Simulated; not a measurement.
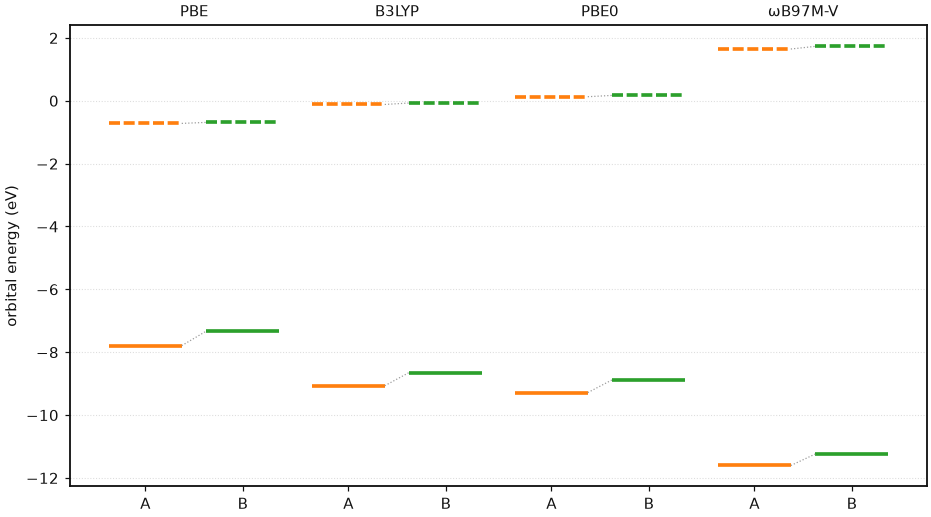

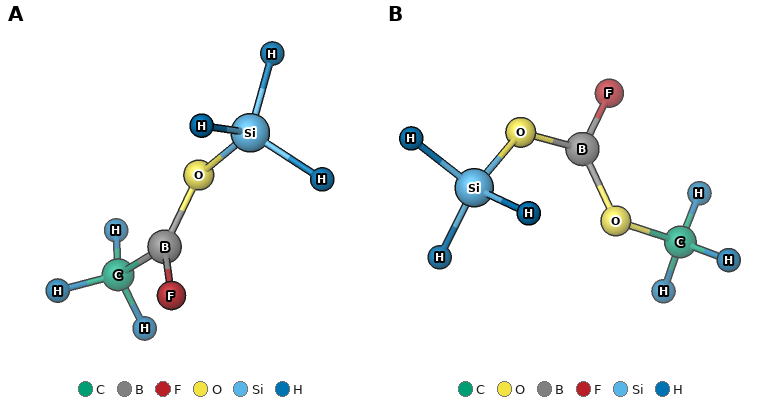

One change: A, CH₆BFOSi (SMILES CB(F)O[SiH3]), becomes B, CH₆BFO₂Si (SMILES COB(F)O[SiH3]). CH₃ on B is replaced by CH₃O (bound through O). HOMO (solid) and LUMO (dashed) computed in def2-TZVPP at PBE0-D4/def2-TZVP geometries, both minima by their frequencies, gas phase. Empty levels above zero depend strongly on the basis.

**What does the change do to HOMO and LUMO?**

PBE: the HOMO rises by 0.46 eV, the LUMO rises by 0.03 eV, and the separation goes from 7.07 to 6.64 eV. B3LYP: the HOMO rises by 0.42 eV, the LUMO rises by 0.05 eV, and the separation goes from 8.95 to 8.57 eV. PBE0: the HOMO rises by 0.41 eV, the LUMO rises by 0.04 eV, and the separation goes from 9.41 to 9.05 eV. ωB97M-V: the HOMO rises by 0.36 eV, the LUMO rises by 0.08 eV, and the separation goes from 13.25 to 12.97 eV.

**Do the functionals agree on the effect?**

They agree on the direction for both levels; the HOMO shift lies between 0.36 and 0.46 eV and the LUMO shift between 0.03 and 0.08 eV, while the separations themselves differ by up to 6.3 eV between functionals.

Caveats: one conformer of each flexible molecule.
